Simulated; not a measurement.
# HPt3: one candidate structure, part 2 of 4

Aim: relax HPt3 from this start, A15 type (Pm-3n, No. 223), and see where it ends.

DFT PBE, scalar-relativistic, plane waves, PAW. The steps go on from the part before.

## (3) Coarse relaxation

input.yaml

```yaml
crystal:
  lattice:
    - [4.7497710196, 0.0, 0.0]
    - [0.0, 4.7497710196, 0.0]
    - [0.0, 0.0, 4.7497710196]
  atoms:
    - { symbol: H, position: [0.0, 0.0, 0.0] }
    - { symbol: H, position: [0.5, 0.5, 0.5] }
    - { symbol: Pt, position: [0.0, 0.5, 0.25] }
    - { symbol: Pt, position: [0.0, 0.5, 0.75] }
    - { symbol: Pt, position: [0.25, 0.0, 0.5] }
    - { symbol: Pt, position: [0.75, 0.0, 0.5] }
    - { symbol: Pt, position: [0.5, 0.75, 0.0] }
    - { symbol: Pt, position: [0.5, 0.25, 0.0] }
basis:
  ecutwfc: 420
kpoints:
  mp_grid: { grid: [4, 4, 4] }
hamiltonian:
  xc: pbe
scf:
  occupations: { method: gaussian, width: 0.1 }
  lower_state_search: "off"
output:
  forces: true
  stress: true
  eigenvalues: true
relax:
  adjacent_minimum: "off"
  f_tol: 0.04
  max_steps: 70
  cell: { stress_tol: 0.4 }
```

Run with:

```console
$ dft run input.yaml --threads 1 --pin off --max-ram 2560MiB --backend cpu --events-out ev --progress --plain --runs-dir out
```

Log:

```text
Warning: RAYON_NUM_THREADS=1 ignored (pool sized by the plan → 1); use --threads N
Engine: dft, aarch64-unknown-linux-gnu
Pseudopotentials: kind: paw
Pseudopotential: H, paw, valence charge 1, recommended cutoff 420 eV (normal), H.paw
Pseudopotential: Pt, paw, valence charge 18, recommended cutoff 420 eV (normal), Pt.paw
Functional definition: PBE
  parameter kappa = 0.804
  parameter beta = 0.06672455060314922
  exchange = pbe_x(kappa = kappa, mu = beta*pi^2/3)
  correlation = pbe_c(beta = beta)
Crystal: 8 atoms, lattice volume = 107.156 Å³
Basis set: ecut = 420 eV, 2103 PW (Γ), exchange–correlation on 64×64×64 points (8 copies of the dense FFT grid, shifted against one another)
Bands: 66, of which v1, the nominal top of the filled ones, is band 55 counted from 1 (54 counted from 0)
Symmetry: 48 space group operations
Space group: Pm-3n (ITA 223), of the structure as read, at distance tolerance 4.7e-5 Å
k-points: 10 of 64
Non-local potential: H, projectors of the file, l = 0: 2, l = 1: 1
Non-local potential: Pt, projectors of the file, l = 0: 3, l = 1: 2, l = 2: 2, l = 3: 1
PAW form: soft (Blöchl's): semilocal exchange-correlation on the pseudo side does not see the compensation charge
PAW one-centre angular grid: H, 110 points (default); XC on 64 Gauss nodes
PAW one-centre angular grid: Pt, 590 points (default); XC on 64 Gauss nodes
Initial density: superposition of atomic densities (neutral atoms: chi_scale 0, normalization atom), corrected by the library's trained network
Initial wavefunctions: pseudopotential atomic-orbital guess
Functional: x = pbe(κ = 0.804, μ = 0.2195149727645171), c = pbe(β = 0.06672455060314922)
SCF iter   1: F=—  HF=-75161.022077 eV  |F-HF|=—  |Δ(HF+E_count)|=         —  Δρ=1.81e-2  dr2=2.55e-1  ethr=1.77e-3  ⟨swp⟩=5.8  Hψ=2286  notcnv=0  defer=6
preconditioner: auto → Kerker (q_TF=auto, 2.740 Å⁻¹)  [metal: Δε(μ)=0.055 eV  Ē_g=7.437 eV  σ=0.100 eV  W_gap=0.29  n_scr=32 (ndim 8)  ℏωp=28.2 eV  f_vac=0.000  D(μ)=10.26/eV (n_scr^D=122)]
SCF iter   2: F=—  HF=-75160.977617 eV  |F-HF|=—  |Δ(HF+E_count)|=   4.45e-2  Δρ=8.70e-3  dr2=8.38e-2  ethr=2.32e-4  ⟨swp⟩=1.0  Hψ=760  notcnv=0  defer=7
SCF iter   3: F=—  HF=-75160.956393 eV  |F-HF|=—  |Δ(HF+E_count)|=   2.12e-2  Δρ=1.69e-3  dr2=3.27e-3  ethr=7.62e-5  ⟨swp⟩=2.3  Hψ=820  notcnv=0  defer=7
SCF iter   4: F=—  HF=-75160.955667 eV  |F-HF|=—  |Δ(HF+E_count)|=   7.26e-4  Δρ=4.64e-4  dr2=1.53e-4  ethr=2.98e-6  ⟨swp⟩=2.0  Hψ=790  notcnv=0  defer=7
SCF iter   5: F=—  HF=-75160.955645 eV  |F-HF|=—  |Δ(HF+E_count)|=   2.16e-5  Δρ=1.19e-4  dr2=9.60e-6  ethr=1.39e-7  ⟨swp⟩=2.4  Hψ=977  notcnv=0  defer=7
SCF iter   6: F=—  HF=-75160.955514 eV  |F-HF|=—  |Δ(HF+E_count)|=   1.32e-4  Δρ=3.88e-5  dr2=8.21e-7  ethr=8.72e-9  ⟨swp⟩=2.3  Hψ=884  notcnv=0  defer=7
SCF iter   7: F=-75160.955514 eV  HF=-75160.955514 eV  |F-HF|=5.91e-9  |Δ(HF+E_count)|=   3.05e-8  Δρ=5.46e-6  dr2=1.87e-8  ethr=9.09e-11  ⟨swp⟩=9.1  Hψ=2626  notcnv=0
SCF 1 converged in 7 iterations: F = -75160.955514 eV  dr2 = 1.87e-8
relax step   1: F+E_penalty+E_count = -75160.95551366 eV  Δ(F+E_penalty+E_count) = +0.000e0 eV  max|allowed force component| = 2.168e-18 eV/Å  Δτ_max = 0.0000 Å  P = +20.665 GPa  Ω = 107.156 Å³  (7 SCF iters, dr2 threshold 1.00e-7 eV, accepted)
Crystal: 8 atoms, lattice volume = 123.604 Å³
Basis set: ecut = 420 eV, 2469 PW (Γ), exchange–correlation on 64×64×64 points (8 copies of the dense FFT grid, shifted against one another)
Initial density: handed on by an earlier stage of this run
Initial wavefunctions: those handed on with the density
iter 1 solved again at ethr=1.23e-4 eV; its pass at ethr=3.10e-3 eV (dr2=1.35e-1 eV) is discarded
SCF iter   1: F=—  HF=-75161.454797 eV  |F-HF|=—  |Δ(HF+E_count)|=         —  Δρ=1.06e-2  dr2=1.37e-1  ethr=1.23e-4  ⟨swp⟩=1.3  Hψ=3200  notcnv=0
preconditioner: auto → Kerker (q_TF=auto, 2.676 Å⁻¹)  [metal: Δε(μ)=0.009 eV  Ē_g=6.388 eV  σ=0.100 eV  W_gap=0.05  n_scr=32 (ndim 8)  ℏωp=26.3 eV  f_vac=0.000  D(μ)=15.98/eV (n_scr^D=250)]
SCF iter   2: F=—  HF=-75161.437229 eV  |F-HF|=—  |Δ(HF+E_count)|=   1.76e-2  Δρ=5.96e-3  dr2=4.40e-2  ethr=1.23e-4  ⟨swp⟩=1.0  Hψ=660  notcnv=0
SCF iter   3: F=—  HF=-75161.430568 eV  |F-HF|=—  |Δ(HF+E_count)|=   6.66e-3  Δρ=8.38e-4  dr2=7.60e-4  ethr=4.00e-5  ⟨swp⟩=2.5  Hψ=903  notcnv=0
SCF iter   4: F=—  HF=-75161.430999 eV  |F-HF|=—  |Δ(HF+E_count)|=   4.31e-4  Δρ=2.42e-4  dr2=4.44e-5  ethr=6.91e-7  ⟨swp⟩=2.0  Hψ=962  notcnv=0
SCF iter   5: F=—  HF=-75161.431016 eV  |F-HF|=—  |Δ(HF+E_count)|=   1.70e-5  Δρ=5.86e-5  dr2=2.95e-6  ethr=4.04e-8  ⟨swp⟩=2.4  Hψ=935  notcnv=0
SCF iter   6: F=-75161.431017 eV  HF=-75161.431017 eV  |F-HF|=1.00e-8  |Δ(HF+E_count)|=   6.43e-7  Δρ=1.33e-5  dr2=1.47e-7  ethr=7.27e-10  ⟨swp⟩=5.8  Hψ=2381  notcnv=0
SCF 2 converged in 6 iterations: F = -75161.431017 eV  dr2 = 1.47e-7
relax step   2: F+E_penalty+E_count = -75161.43101695 eV  Δ(F+E_penalty+E_count) = -4.755e-1 eV  max|allowed force component| = 2.093e-17 eV/Å  Δτ_max = 0.0000 Å  P = -7.218 GPa  Ω = 123.604 Å³  energy of the carried Pulay correction = -8.597e-3 eV  (6 SCF iters, dr2 threshold 8.00e-7 eV, accepted)
Crystal: 8 atoms, lattice volume = 118.882 Å³
Basis set: ecut = 420 eV, 2325 PW (Γ), exchange–correlation on 64×64×64 points (8 copies of the dense FFT grid, shifted against one another)
iter 1 solved again at ethr=9.83e-6 eV; its pass at ethr=3.10e-3 eV (dr2=1.08e-2 eV) is discarded
SCF iter   1: F=—  HF=-75161.567663 eV  |F-HF|=—  |Δ(HF+E_count)|=         —  Δρ=3.10e-3  dr2=1.15e-2  ethr=9.83e-6  ⟨swp⟩=1.6  Hψ=2682  notcnv=0
preconditioner: auto → Kerker (q_TF=auto, 2.693 Å⁻¹)  [metal: Δε(μ)=0.034 eV  Ē_g=6.659 eV  σ=0.100 eV  W_gap=0.19  n_scr=32 (ndim 8)  ℏωp=26.8 eV  f_vac=0.000  D(μ)=15.67/eV (n_scr^D=250)]
SCF iter   2: F=—  HF=-75161.565953 eV  |F-HF|=—  |Δ(HF+E_count)|=   1.71e-3  Δρ=1.71e-3  dr2=3.51e-3  ethr=9.83e-6  ⟨swp⟩=1.0  Hψ=660  notcnv=0
SCF iter   3: F=—  HF=-75161.565359 eV  |F-HF|=—  |Δ(HF+E_count)|=   5.94e-4  Δρ=2.52e-4  dr2=4.62e-5  ethr=3.19e-6  ⟨swp⟩=2.1  Hψ=845  notcnv=0
SCF iter   4: F=—  HF=-75161.565479 eV  |F-HF|=—  |Δ(HF+E_count)|=   1.20e-4  Δρ=5.80e-5  dr2=3.04e-6  ethr=4.20e-8  ⟨swp⟩=2.7  Hψ=1154  notcnv=0
iter 5 did not close the SCF: its close was put off for the readings that it lacked (scf_convergence_deferred on its scf_iter line)
SCF iter   5: F=-75161.565479 eV  HF=-75161.565479 eV  |F-HF|=1.12e-7  |Δ(HF+E_count)|=   4.20e-7  Δρ=2.18e-5  dr2=4.05e-7  ethr=2.77e-9  ⟨swp⟩=2.1  Hψ=983  notcnv=0
SCF iter   6: F=-75161.565479 eV  HF=-75161.565479 eV  |F-HF|=3.09e-9  |Δ(HF+E_count)|=   3.43e-9  Δρ=5.24e-6  dr2=2.39e-8  ethr=3.69e-10  ⟨swp⟩=2.9  Hψ=1985  notcnv=0
SCF 3 converged in 6 iterations: F = -75161.565479 eV  dr2 = 2.39e-8
relax step   3: F+E_penalty+E_count = -75161.56547944 eV  Δ(F+E_penalty+E_count) = -1.345e-1 eV  max|allowed force component| = 1.811e-17 eV/Å  Δτ_max = 0.0000 Å  P = -1.514 GPa  Ω = 118.882 Å³  energy of the carried Pulay correction = -6.256e-3 eV  (6 SCF iters, dr2 threshold 8.00e-7 eV, accepted)
Crystal: 8 atoms, lattice volume = 117.831 Å³
iter 1 solved again at ethr=2.92e-7 eV; its pass at ethr=3.10e-3 eV (dr2=3.22e-4 eV) is discarded
SCF iter   1: F=—  HF=-75161.571214 eV  |F-HF|=—  |Δ(HF+E_count)|=         —  Δρ=6.96e-4  dr2=5.74e-4  ethr=2.92e-7  ⟨swp⟩=2.0  Hψ=2597  notcnv=0
eigensolver tolerance schedule calibrated: the retry pair's looser diagonalisation under-reported the residual by θ = 0.44 (0.11/decade); ethr = c·dr2/N_el runs at the constant in force after the calibration composes with the one it found (an armed cap, an earlier calibration), c = 8.4e-2
preconditioner: auto → Kerker (q_TF=auto, 2.697 Å⁻¹)  [metal: Δε(μ)=0.029 eV  Ē_g=6.729 eV  σ=0.100 eV  W_gap=0.16  n_scr=32 (ndim 8)  ℏωp=26.9 eV  f_vac=0.000  D(μ)=15.44/eV (n_scr^D=250)]
SCF iter   2: F=—  HF=-75161.571194 eV  |F-HF|=—  |Δ(HF+E_count)|=   2.05e-5  Δρ=3.81e-4  dr2=1.68e-4  ethr=2.92e-7  ⟨swp⟩=1.2  Hψ=712  notcnv=0
SCF iter   3: F=—  HF=-75161.571165 eV  |F-HF|=—  |Δ(HF+E_count)|=   2.90e-5  Δρ=5.83e-5  dr2=4.45e-6  ethr=1.28e-7  ⟨swp⟩=2.1  Hψ=838  notcnv=0
iter 4 did not close the SCF: its close was put off for the readings that it lacked (scf_convergence_deferred on its scf_iter line)
SCF iter   4: F=-75161.571165 eV  HF=-75161.571165 eV  |F-HF|=6.24e-8  |Δ(HF+E_count)|=   5.00e-8  Δρ=1.76e-5  dr2=2.21e-7  ethr=3.40e-9  ⟨swp⟩=2.3  Hψ=904  notcnv=0
iter 5 did not close the SCF: its close was put off for the readings that it lacked (scf_convergence_deferred on its scf_iter line)
SCF iter   5: F=-75161.571165 eV  HF=-75161.571165 eV  |F-HF|=2.27e-9  |Δ(HF+E_count)|=   8.50e-8  Δρ=3.97e-6  dr2=1.24e-8  ethr=1.69e-10  ⟨swp⟩=2.2  Hψ=923  notcnv=0
SCF iter   6: F=-75161.571165 eV  HF=-75161.571165 eV  |F-HF|=8.73e-11  |Δ(HF+E_count)|=   3.30e-9  Δρ=1.05e-6  dr2=9.64e-10  ethr=9.49e-12  ⟨swp⟩=1.2  Hψ=1606  notcnv=0
SCF 4 converged in 6 iterations: F = -75161.571165 eV  dr2 = 9.64e-10
relax step   4: F+E_penalty+E_count = -75161.57116503 eV  Δ(F+E_penalty+E_count) = -5.686e-3 eV  max|allowed force component| = 2.186e-17 eV/Å  Δτ_max = 0.0000 Å  P = -0.043 GPa  Ω = 117.831 Å³  energy of the carried Pulay correction = -5.722e-3 eV  (6 SCF iters, dr2 threshold 8.00e-7 eV, accepted)
Basis set: ecut = 420 eV, 2325 PW (Γ), exchange–correlation on 72×72×72 points (8 copies of the dense FFT grid, shifted against one another)
Initial wavefunctions: pseudopotential atomic-orbital guess (no wavefunctions were taken with the density)
iter 1 solved again at ethr=1.58e-7 eV; its pass at ethr=3.10e-3 eV (dr2=1.74e-4 eV) is discarded
SCF iter   1: F=—  HF=-75161.576005 eV  |F-HF|=—  |Δ(HF+E_count)|=         —  Δρ=2.88e-4  dr2=1.12e-5  ethr=1.58e-7  ⟨swp⟩=3.0  Hψ=3682  notcnv=0
preconditioner: auto → Kerker (q_TF=auto, 2.697 Å⁻¹)  [metal: Δε(μ)=0.028 eV  Ē_g=6.731 eV  σ=0.100 eV  W_gap=0.16  n_scr=32 (ndim 8)  ℏωp=26.9 eV  f_vac=0.000  D(μ)=15.45/eV (n_scr^D=250)]
SCF iter   2: F=—  HF=-75161.576135 eV  |F-HF|=—  |Δ(HF+E_count)|=   1.30e-4  Δρ=1.49e-4  dr2=2.92e-6  ethr=1.02e-8  ⟨swp⟩=1.4  Hψ=667  notcnv=0
SCF iter   3: F=—  HF=-75161.576185 eV  |F-HF|=—  |Δ(HF+E_count)|=   4.99e-5  Δρ=5.97e-6  dr2=1.97e-8  ethr=2.66e-9  ⟨swp⟩=2.0  Hψ=1162  notcnv=0
iter 4 did not close the SCF: its close was put off for the readings that it lacked (scf_convergence_deferred on its scf_iter line)
SCF iter   4: F=-75161.576185 eV  HF=-75161.576185 eV  |F-HF|=1.12e-9  |Δ(HF+E_count)|=   2.11e-8  Δρ=1.11e-6  dr2=1.85e-9  ethr=1.79e-11  ⟨swp⟩=2.0  Hψ=900  notcnv=0
iter 5 did not close the SCF: its close was put off for the readings that it lacked (scf_convergence_deferred on its scf_iter line)
SCF iter   5: F=-75161.576185 eV  HF=-75161.576185 eV  |F-HF|=1.46e-11  |Δ(HF+E_count)|=  2.76e-10  Δρ=2.16e-7  dr2=5.45e-11  ethr=1.69e-12  ⟨swp⟩=1.2  Hψ=662  notcnv=0
SCF iter   6: F=-75161.576185 eV  HF=-75161.576185 eV  |F-HF|=2.91e-11  |Δ(HF+E_count)|=  2.91e-11  Δρ=6.45e-8  dr2=3.47e-12  ethr=1.00e-12  ⟨swp⟩=1.7  Hψ=1411  notcnv=0
SCF 5 converged in 6 iterations: F = -75161.576185 eV  dr2 = 3.47e-12
relax step   5: F+E_penalty+E_count = -75161.57618456 eV  Δ(F+E_penalty+E_count) = -5.020e-3 eV  max|allowed force component| = 2.277e-17 eV/Å  Δτ_max = 0.0000 Å  P = -0.055 GPa  Ω = 117.831 Å³  stress off target by 5.52e-2 GPa  SCF on the basis re-selected at this cell (its energy is not comparable with the rows above)  (6 SCF iters)
basis re-selected at this cell: Δ(F+E_penalty+E_count) = -5.020e-3 eV, ΔP = -0.013 GPa vs the last step (what re-selecting the basis moved, of the pressure what is left beyond the Pulay correction that the steps carried, after the strain that the cell walked since its last selection, with what the two solves' SCF thresholds leave and, on support functions, any second-order correction that the steps lacked; it is no measure of the basis error at this ecutwfc). The dense FFT grid was sized anew with the basis: this SCF ran on 36×36×36 points, the steps before it on 32×32×32, so part of this shift can come from that change (see relax.cell in the input reference). This SCF's stress stands 5.52e-2 GPa from its target on what of the cell is left free (relax.cell.stress_tol is 4.00e-1 GPa) and its largest allowed force component is 2.28e-17 eV/Å (relax.f_tol is 4.00e-2 eV/Å): within both
SCF converged after 6 iterations
Free energy (F): -75161.576185 eV
Harris-Foulkes:  -75161.576185 eV  (|F-HF|=2.91e-11)
Internal energy: -75161.498956 eV  (E = F + TS)
E sigma→0 (E₀):  -75161.537570 eV
Entropy (-TS):   -0.077229 eV (-9.654 meV/atom)
Fermi energy:    17.152318 eV
--- Per-component energies (eV) ---
  E_band       = -1362.680648
  E_kinetic    = 3842.614701
  E_local      = -11621.257485  (includes V_loc(G=0)·N_el)
  E_nonlocal   = 1207.942641
  E_hartree    = 4385.501086
  E_xc         = -1579.475273
  E_vxc        = -1827.887552  (∫ρ·V_xc dr)
  E_paw        = -56727.206587  (= ΣΔE_a)
  E_vpaw       = -1735.095083  (= ΣTr[D̂ρ^β])
  E_aug_tail   = -0.000078  (compensation charges beyond the density's cutoff)
  E_ewald      = -14669.617961
  E_smearing   = -0.077229  (= −TS)
  E_closure    = 0.000000  (closes the sum)
  Σ components = -75161.576185   (vs F -75161.576185, Δ=0.00e0)
--- Forces (eV/Å), atoms counted from 1 ---
  atom   1  H      0.00000000    -0.00000000     0.00000000
  atom   2  H      0.00000000    -0.00000000     0.00000000
  atom   3  Pt    -0.00000000    -0.00000000    -0.00000000
  atom   4  Pt     0.00000000     0.00000000     0.00000000
  atom   5  Pt    -0.00000000    -0.00000000    -0.00000000
  atom   6  Pt     0.00000000     0.00000000     0.00000000
  atom   7  Pt     0.00000000    -0.00000000     0.00000000
  atom   8  Pt    -0.00000000     0.00000000    -0.00000000
  max |Σ_I F_I| component: 7.52e-18 eV/Å
--- Stress (GPa, compression-positive) ---
       -0.055164       0.000000      -0.000000
        0.000000      -0.055164       0.000000
       -0.000000       0.000000      -0.055164
  P = ⅓ Tr σ = -0.0552 GPa (-0.552 kbar)
--- Band table (eV; the first three rows and the last of 10) ---
  k-point 0: bands = ["-80.8961", "-80.8863", "-80.8863", "-80.8281", "-80.8281", "-80.8281", "-35.6896", "-35.6896", "-35.6357", "-35.1501", "-35.1501", "-35.1501", "-35.0232", "-35.0232", "-35.0232", "-35.0127", "-35.0127", "-35.0127", "-34.9769", "-34.9769", "-34.9769", "-34.7898", "-34.7898", "-34.7898", "8.0759", "10.6163", "10.6163", "11.4056", "11.5338", "11.6204", "11.6204", "11.6204", "12.9781", "12.9781", "12.9781", "13.1577", "13.9716", "13.9716", "13.9716", "14.0250", "14.0250", "14.7855", "14.7855", "14.7855", "15.9836", "15.9836", "15.9836", "16.5995", "16.5995", "17.0680", "17.0680", "17.0680", "17.0843", "17.0843", "17.0843", "17.6371", "18.0338", "18.5626", "18.5626", "20.5556", "20.5556", "20.5556", "24.4329", "24.4329", "26.4827", "26.4827"]
  k-point 1: bands = ["-80.8933", "-80.8873", "-80.8791", "-80.8370", "-80.8281", "-80.8281", "-35.6855", "-35.6649", "-35.5424", "-35.1460", "-35.1460", "-35.1303", "-35.0415", "-35.0369", "-35.0369", "-35.0074", "-34.9970", "-34.9970", "-34.9830", "-34.9830", "-34.9822", "-34.9230", "-34.7900", "-34.7900", "8.5493", "10.4644", "10.9355", "11.0007", "11.8108", "11.8116", "11.8116", "12.4306", "12.4631", "13.1831", "13.1831", "13.3213", "13.4449", "13.4449", "13.5331", "13.9296", "14.3699", "14.5287", "15.0805", "15.0805", "15.7645", "15.9585", "15.9585", "16.2613", "16.3448", "17.0046", "17.0046", "17.1274", "17.1274", "17.1506", "17.2353", "17.2910", "17.6777", "17.9675", "18.8522", "20.2272", "20.2272", "21.7658", "22.6326", "23.8849", "24.6295", "24.6295"]
  k-point 2: bands = ["-80.8899", "-80.8899", "-80.8585", "-80.8585", "-80.8281", "-80.8281", "-35.6746", "-35.6746", "-35.2400", "-35.2400", "-35.1419", "-35.1419", "-35.0839", "-35.0839", "-35.0409", "-35.0409", "-34.9982", "-34.9982", "-34.9948", "-34.9948", "-34.9817", "-34.9817", "-34.7902", "-34.7902", "9.6799", "9.6799", "10.8762", "10.8762", "12.0573", "12.0573", "12.1851", "12.1851", "12.9911", "12.9911", "13.6810", "13.6810", "13.6821", "13.6821", "13.6863", "13.6863", "14.2518", "14.2518", "14.6524", "14.6524", "15.3807", "15.3807", "15.9463", "15.9463", "16.0896", "16.0896", "17.0212", "17.0212", "17.3683", "17.3683", "17.5815", "17.5815", "17.6727", "17.6727", "19.5382", "19.5382", "20.1980", "20.1980", "23.6517", "23.6517", "23.8967", "23.8967"]
  k-point 9: bands = ["-80.8589", "-80.8589", "-80.8589", "-80.8589", "-80.8589", "-80.8589", "-35.2470", "-35.2470", "-35.2470", "-35.2470", "-35.2470", "-35.2470", "-35.1123", "-35.1123", "-35.0345", "-35.0345", "-35.0345", "-35.0345", "-35.0345", "-35.0345", "-35.0045", "-35.0045", "-35.0045", "-35.0045", "11.7763", "11.7763", "12.3863", "12.3863", "12.3863", "12.3863", "12.3863", "12.3863", "13.3342", "13.3342", "13.3342", "13.3342", "13.3342", "13.3342", "14.1851", "14.1851", "14.1851", "14.1851", "14.1851", "14.1851", "14.2987", "14.2987", "14.2987", "14.2987", "16.1024", "16.1024", "16.1024", "16.1024", "16.1024", "16.1024", "17.2173", "17.2173", "17.8380", "17.8380", "17.8380", "17.8380", "17.8380", "17.8380", "23.3490", "23.3490", "29.8139", "29.8139"]
--- Relaxed structure (4 steps of the walk, 4 accepted, 1 SCFs on fresh bases) ---
  F+E_penalty+E_count = -75161.57618456 eV   max|allowed force component| = 2.277e-17 eV/Å   (the final SCF, on the basis selected at the relaxed cell)
  cell:  # Å, volume = 117.8308 Å³
    - [4.902522984751437, 1.3160521286646111e-33, 2.8246972517679458e-33]
    - [1.3160521286646111e-33, 4.902522984751437, -2.5679065925163143e-34]
    - [2.0543252740130515e-33, 0.0, 4.902522984751437]
  atoms:
    - { symbol: H, position: [1.8426040407436833e-35, 2.332293223491468e-35, -6.441194640995111e-36] }
    - { symbol: H, position: [0.5, 0.5, 0.5] }
    - { symbol: Pt, position: [3.854157449119995e-36, 0.5, 0.25] }
    - { symbol: Pt, position: [-9.661791961492734e-36, 0.5, 0.75] }
    - { symbol: Pt, position: [0.25, 1.4875463853281727e-35, 0.5] }
    - { symbol: Pt, position: [0.75, -7.635719466835399e-35, 0.5] }
    - { symbol: Pt, position: [0.5, 0.75, -2.2174604501786548e-36] }
    - { symbol: Pt, position: [0.5, 0.25, 2.8510205788011214e-36] }
```

Wall time 21 s (1 thread of Arm Neoverse V1, shared host); peak memory 0.39 GiB.

Relaxation path:

| step | energy from step 1 (eV/cell) | largest force component (eV/Å) | pressure (GPa) | volume (Å³) |
| --- | --- | --- | --- | --- |
| 1 | 0.0000 | 0.0000 | 20.66 | 107.16 |
| 2 | -0.4755 | 0.0000 | -7.22 | 123.60 |
| 3 | -0.6100 | 0.0000 | -1.51 | 118.88 |
| 4 | -0.6157 | 0.0000 | -0.04 | 117.83 |
| 5 | -0.6207 | 0.0000 | -0.06 | 117.83 |

Step 1 is the start. Step 5 repeats the geometry before it on a plane-wave basis chosen anew for that cell, so its energy need not be comparable with the rows above.

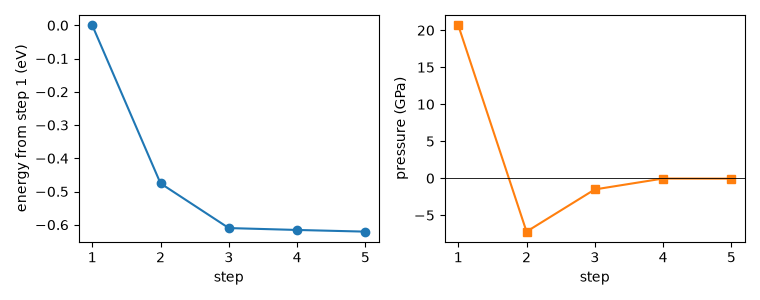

Energy and pressure along the relaxation.

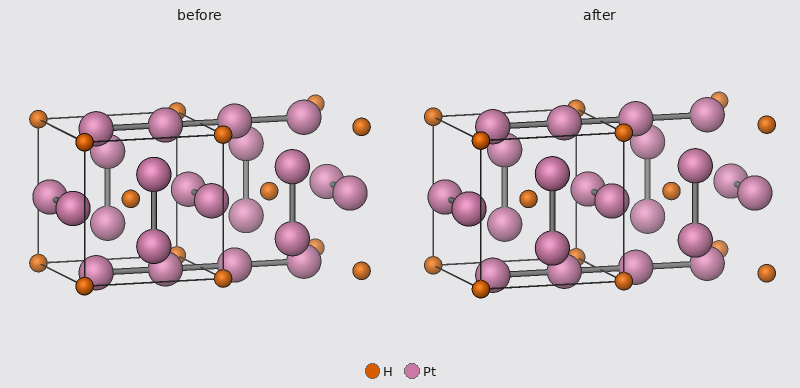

Before and after, at one scale.

|  | before | after | change |
| --- | --- | --- | --- |
| a (Å) | 4.750 | 4.903 | +3.2 % |
| b (Å) | 4.750 | 4.903 | +3.2 % |
| c (Å) | 4.750 | 4.903 | +3.2 % |
| volume (Å³/atom) | 13.39 | 14.73 | +10.0 % |
| shortest distance (Å) | 2.375 | 2.451 | +3.2 % |
| space group (0.01 Å) | Pm-3n | Pm-3n | same |

Forces and stress were held to the start's 48 operations: a distortion of lower symmetry was not tested.

[end of part 2 of 4]
